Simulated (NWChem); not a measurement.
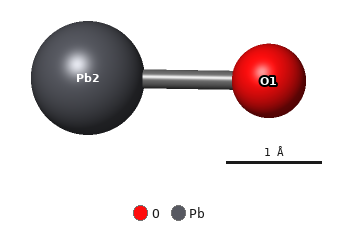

*The input geometry (ball-and-stick view, seen on its broad side; atoms are numbered from 1 in the order of the input). Sticks mark near contacts.*

# Polarizability calculation of PbO

The run: polarizability calculation of PbO. Method and program: CAM-B3LYP/def2-SV(P), RKS, core potentials def2-SV(P) (NWChem 7.3.0).

The input:
```
start opb
title "OPb CAM-B3LYP"
memory total 2200 mb
charge 0

geometry units bohr noautosym nocenter noautoz
  O      0.00000000     0.00000000     0.00000000
  Pb     0.00000000     0.00000000     3.63170023
end

basis "ao basis" spherical bse
  * library "def2-SV(P)"
end

ecp bse
  Pb library "def2-SV(P)"
end

dft
  xc xcamb88 1.00 lyp 0.81 vwn_5 0.19 hfexch 1.00
  cam 0.33 cam_alpha 0.19 cam_beta 0.46
  grid fine
  convergence energy 1e-08
  direct
  iterations 100
  mulliken
  noprint "final vectors analysis"
end

property
  response 1 0
end

task dft property
```

Launch command:
```bash
nwchem opb.nw > opb.out
```

The program's output:
```
Northwest Computational Chemistry Package (NWChem) 7.3.0
             --------------------------------------------------------

           Job information
           ---------------

    nwchem branch   = 7.3.0
    use scalapack   = T
    input           = opb.nw
    prefix          = opb.
    data base       = ./opb.db
    status          = startup
    nproc           =        1

           Memory information
           ------------------

    heap     =     72089596 doubles =      550.0 Mbytes
    stack    =     72089601 doubles =      550.0 Mbytes
    global   =    144179200 doubles =     1100.0 Mbytes (distinct from heap & stack)
    total    =    288358397 doubles =     2200.0 Mbytes
    verify   = yes
    hardfail = no

           Directory information
           ---------------------

  0 permanent = .
  0 scratch   = .

                                NWChem Input Module
                                -------------------

                                   OPb CAM-B3LYP
                                   -------------

                             Geometry "geometry" -> ""
                             -------------------------

 Output coordinates in a.u. (scale by  1.000000000 to convert to a.u.)

  No.       Tag          Charge          X              Y              Z
 ---- ---------------- ---------- -------------- -------------- --------------
    1 O                    8.0000     0.00000000     0.00000000     0.00000000
    2 Pb                  82.0000     0.00000000     0.00000000     3.63170023

      Atomic Mass
      -----------

      O                 15.994910
      Pb               207.976600

 Effective nuclear repulsion energy (a.u.)     180.6316486645

            Nuclear Dipole moment (a.u.)
            ----------------------------
        X                 Y               Z
 ---------------- ---------------- ----------------
     0.0000000000     0.0000000000   297.7994188600

            XYZ format geometry
            -------------------
     2
 geometry
 O                     0.00000000     0.00000000     0.00000000
 Pb                    0.00000000     0.00000000     1.92181314

 ==============================================================================
                                internuclear distances
 ------------------------------------------------------------------------------
       center one      |      center two      | atomic units |       a.u.
 ------------------------------------------------------------------------------
    2 Pb               |   1 O                |     3.63170  |     3.63170
 ------------------------------------------------------------------------------
                         number of included internuclear distances:          1
 ==============================================================================

 Summary of "ao basis" -> "" (spherical)
 ------------------------------------------------------------------------------
       Tag                 Description            Shells   Functions and Types
 ---------------- ------------------------------  ------  ---------------------
 *                         def2-SV(P)                 on all atoms

  bas_tag_lib: failed to locate ecp pb_def2-sv(p) in file [file]
 ------------------------------------------------------------------------
 bas_tag_lib: no such basis available                   0
 ------------------------------------------------------------------------
 ------------------------------------------------------------------------
  current input line :
    16:   Pb library "def2-SV(P)"
 ------------------------------------------------------------------------
 ------------------------------------------------------------------------
 There is an error in the input file
 ------------------------------------------------------------------------

0:bas_tag_lib: no such basis available:Received an Error in Communication
  Errorcode: -1
```

What the run reported:

```json
{"quantity": "outcome", "value": "refused by the program"}
{"quantity": "hardware", "value": "1 thread of Intel Xeon (Sapphire Rapids), 192 GiB of memory available, shared host"}
```

Diagnosis:

The program refused the input: “bas_tag_lib: no such basis available”

The NWChem run behind this (2 atoms in its input) lasted 0.58 s of wall time on one thread of Intel Xeon Platinum 8488C (Sapphire Rapids). The machine was shared, so the time is rough.
